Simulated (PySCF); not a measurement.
## C7H9N: one change and its effect

System: C7H9N (Toluidine (Methylaniline)), SMILES Cc1ccccc1N.
Method of run 1: GIAO PBE0/def2-SVP NMR shielding, non-relativistic, gas phase (PySCF 2.14.0).

The geometry comes from this level: PBE0-D3(BJ)/def2-SVP. Text and figures count atoms from 1; the logs count them from 0 in places.

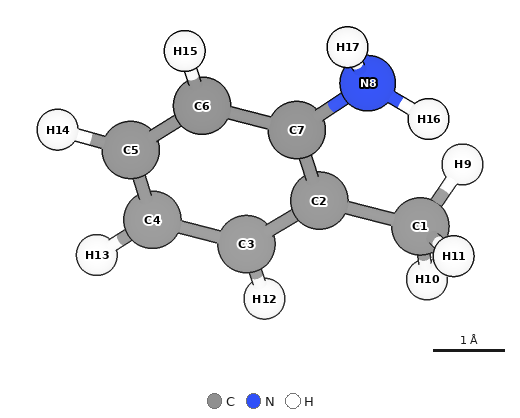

Fig. 1: The structure (ball-and-stick view, seen at a tilt; atoms are numbered from 1 in the order of the input).

## Input file, run 1
```
{"job": {"kind": "nmr", "xc": "PBE0", "basis": "def2-SVP", "pop": true}, "charge": 0, "multiplicity": 1}
C     -2.005923    -1.052245    -0.216814
C     -0.575261    -0.626296    -0.079991
C      0.468595    -1.551368    -0.108464
C      1.801007    -1.166594     0.033595
C      2.097534     0.183124     0.208812
C      1.076620     1.126969     0.235879
C     -0.265386     0.742298     0.093420
N     -1.280651     1.678954     0.173813
H     -2.608084    -0.723234     0.647327
H     -2.090634    -2.144829    -0.291606
H     -2.479559    -0.626410    -1.120391
H      0.222258    -2.608690    -0.243638
H      2.596917    -1.913559     0.008572
H      3.134260     0.509831     0.322602
H      1.314267     2.185990     0.372310
H     -2.141624     1.453330    -0.306735
H     -1.001565     2.642541     0.044495
```

The first line tells a small driver script what to run in PySCF; the rest is the geometry in Å.

Hardware: 1 CPU thread, shared host.

## Output (run 1)
```
coarse grid: 14248 points
cycle   1  E = -326.2090575251  dE =  1.170e+00  |g| = 4.181e-01  |ddm| = 4.833e+00
cycle   2  E = -326.2085066665  dE =  5.509e-04  |g| = 4.354e-01  |ddm| = 1.145e+00
cycle   3  E = -326.2581624923  dE = -4.966e-02  |g| = 6.556e-02  |ddm| = 5.585e-01
cycle   4  E = -326.2588829554  dE = -7.205e-04  |g| = 4.095e-02  |ddm| = 1.167e-01
cycle   5  E = -326.2593593782  dE = -4.764e-04  |g| = 5.133e-03  |ddm| = 5.615e-02
cycle   6  E = -326.2593655487  dE = -6.170e-06  |g| = 2.066e-03  |ddm| = 7.940e-03
final grid: 137800 points
cycle   7  E = -326.3031154783  dE = -3.627e-05  |g| = 8.241e-03  |ddm| = 5.165e-02
cycle   8  E = -326.3031104929  dE =  4.985e-06  |g| = 9.504e-03  |ddm| = 1.977e-02
cycle   9  E = -326.3031325284  dE = -2.204e-05  |g| = 1.421e-03  |ddm| = 1.132e-02
cycle  10  E = -326.3031330976  dE = -5.692e-07  |g| = 2.471e-04  |ddm| = 1.954e-03
cycle  11  E = -326.3031331122  dE = -1.457e-08  |g| = 1.023e-04  |ddm| = 3.470e-04
cycle  12  E = -326.3031331147  dE = -2.486e-09  |g| = 2.109e-05  |ddm| = 1.302e-04
cycle  13  E = -326.3031331148  dE = -9.368e-11  |g| = 8.265e-06  |ddm| = 3.634e-05
converged SCF energy = -326.3031331148

GIAO shielding tensors (ppm)
atom      isotropic    diamagn.    paramagn.     s11        s22        s33       span
  0 C      174.968     246.840     -71.873    163.779    168.925    192.199     28.420
  1 C       76.902     259.503    -182.601     -1.202     50.442    181.465    182.667
  2 C       64.896     251.403    -186.507    -31.915     59.475    167.128    199.043
  3 C       79.147     251.856    -172.709    -16.320     68.614    185.148    201.467
  4 C       68.110     251.697    -183.587    -32.860     53.253    183.937    216.797
  5 C       83.860     251.960    -168.101      3.299     76.141    172.138    168.839
  6 C       52.293     258.407    -206.114    -34.567     28.368    163.078    197.645
  7 N      202.718     310.288    -107.570    176.904    195.215    236.035     59.130
  8 H       29.361      29.589      -0.228     24.942     28.092     35.050     10.108
  9 H       29.343      29.301       0.041     24.222     28.831     34.976     10.754
 10 H       29.541      30.078      -0.537     25.178     28.024     35.423     10.245
 11 H       24.437      32.617      -8.179     20.779     23.837     28.695      7.916
 12 H       24.931      30.434      -5.503     21.611     25.753     27.428      5.817
 13 H       24.479      30.104      -5.625     21.240     24.962     27.234      5.995
 14 H       25.057      33.011      -7.954     21.118     25.133     28.918      7.800
 15 H       28.693      32.315      -3.622     20.695     29.436     35.948     15.253
 16 H       28.697      31.125      -2.428     21.388     27.474     37.229     15.840
```

The input of run 2 differs as follows (lines with − go, lines with + come):
```diff
-"basis": "def2-SVP"
+"basis": "def2-TZVP"
```

How does run 2 compare with run 1?

The total energy of run 2 is 216.9 kcal/mol lower, which measures the change of settings and not a stability. The HOMO goes from −5.69 to −5.79 eV. The LUMO goes from 0.26 to 0.08 eV. The dipole moment goes from 1.97 to 1.82 D. Of all shieldings, the largest change is that of C7, by −16.5 ppm. The SCF takes 14 iterations against 13. The basis functions go from 157 to 302.

## Output (run 2)
```
coarse grid: 14248 points
cycle   1  E = -326.6099493815  dE =  1.226e+00  |g| = 4.726e-01  |ddm| = 3.394e+00
cycle   2  E = -326.5989891584  dE =  1.096e-02  |g| = 5.249e-01  |ddm| = 1.418e+00
cycle   3  E = -326.6694761810  dE = -7.049e-02  |g| = 6.471e-02  |ddm| = 7.441e-01
cycle   4  E = -326.6697634773  dE = -2.873e-04  |g| = 5.483e-02  |ddm| = 1.217e-01
cycle   5  E = -326.6705749578  dE = -8.115e-04  |g| = 6.873e-03  |ddm| = 5.269e-02
cycle   6  E = -326.6705865570  dE = -1.160e-05  |g| = 2.203e-03  |ddm| = 1.107e-02
cycle   7  E = -326.6705875957  dE = -1.039e-06  |g| = 5.404e-04  |ddm| = 1.812e-03
final grid: 137800 points
cycle   8  E = -326.6487148810  dE = -9.095e-05  |g| = 8.574e-03  |ddm| = 1.958e-01
cycle   9  E = -326.6487117140  dE =  3.167e-06  |g| = 9.349e-03  |ddm| = 2.123e-02
cycle  10  E = -326.6487323068  dE = -2.059e-05  |g| = 8.689e-04  |ddm| = 9.743e-03
cycle  11  E = -326.6487324154  dE = -1.087e-07  |g| = 5.507e-04  |ddm| = 1.354e-03
cycle  12  E = -326.6487324947  dE = -7.932e-08  |g| = 1.049e-04  |ddm| = 5.215e-04
cycle  13  E = -326.6487324970  dE = -2.264e-09  |g| = 4.559e-05  |ddm| = 1.476e-04
cycle  14  E = -326.6487324975  dE = -5.000e-10  |g| = 8.236e-06  |ddm| = 4.383e-05
converged SCF energy = -326.6487324975

GIAO shielding tensors (ppm)
atom      isotropic    diamagn.    paramagn.     s11        s22        s33       span
  0 C      167.576     245.206     -77.630    156.564    159.767    186.397     29.833
  1 C       61.705     251.451    -189.747    -22.913     36.879    171.148    194.061
  2 C       51.230     255.213    -203.983    -53.858     50.677    156.873    210.730
  3 C       65.435     254.217    -188.782    -39.186     60.094    175.397    214.583
  4 C       54.031     252.766    -198.735    -56.583     44.153    174.524    231.107
  5 C       70.392     256.826    -186.434    -17.654     66.883    161.947    179.601
  6 C       35.758     255.904    -220.146    -56.966     12.463    151.777    208.743
  7 N      194.368     309.868    -115.500    167.076    183.926    232.103     65.028
  8 H       29.336      29.827      -0.491     25.115     28.138     34.754      9.639
  9 H       29.295      29.737      -0.443     24.439     28.960     34.484     10.045
 10 H       29.518      30.464      -0.946     25.400     28.038     35.117      9.717
 11 H       24.252      31.884      -7.632     20.897     23.103     28.757      7.860
 12 H       24.662      29.781      -5.119     21.494     25.025     27.465      5.971
 13 H       24.241      29.440      -5.199     21.199     24.227     27.296      6.097
 14 H       24.827      32.277      -7.450     21.341     24.169     28.971      7.630
 15 H       28.490      30.846      -2.356     20.875     29.496     35.100     14.225
 16 H       28.446      29.993      -1.547     21.491     27.599     36.247     14.756
```

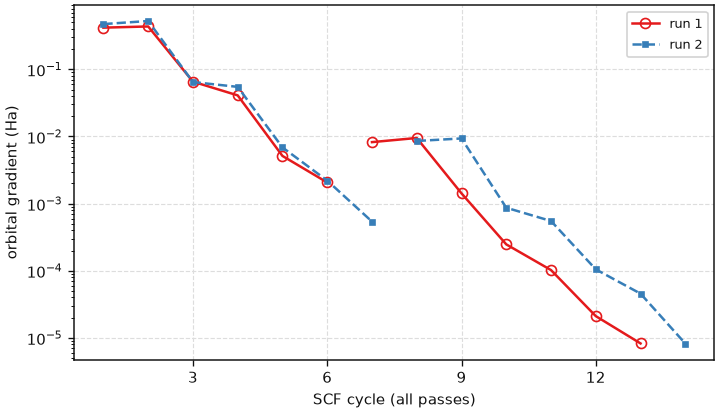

Fig. 2: Convergence of the two runs: orbital gradient against the SCF cycle. A break in a curve parts two SCF passes (coarse and final grid). Run 1 takes 13 cycles in all, and run 2 takes 14.

## The two runs side by side

| quantity | run 1 | run 2 |
| --- | --- | --- |
| outcome | converged | converged |
| total energy (hartree) | −326.303133 | −326.648732 |
| HOMO (eV) | −5.69 | −5.79 |
| LUMO (eV) | 0.26 | 0.08 |
| dipole moment (D) | 1.97 | 1.82 |
| shielding of C2 (ppm) | 76.9 | 61.7 |
| shielding of C3 (ppm) | 64.9 | 51.2 |
| shielding of C4 (ppm) | 79.1 | 65.4 |
| shielding of C5 (ppm) | 68.1 | 54.0 |
| shielding of C6 (ppm) | 83.9 | 70.4 |
| shielding of C7 (ppm) | 52.3 | 35.8 |
| shielding of N8 (ppm) | 202.7 | 194.4 |
| SCF iterations | 13 | 14 |
| basis functions | 157 | 302 |
| wall time (shared host) | 17 s | 56 s |
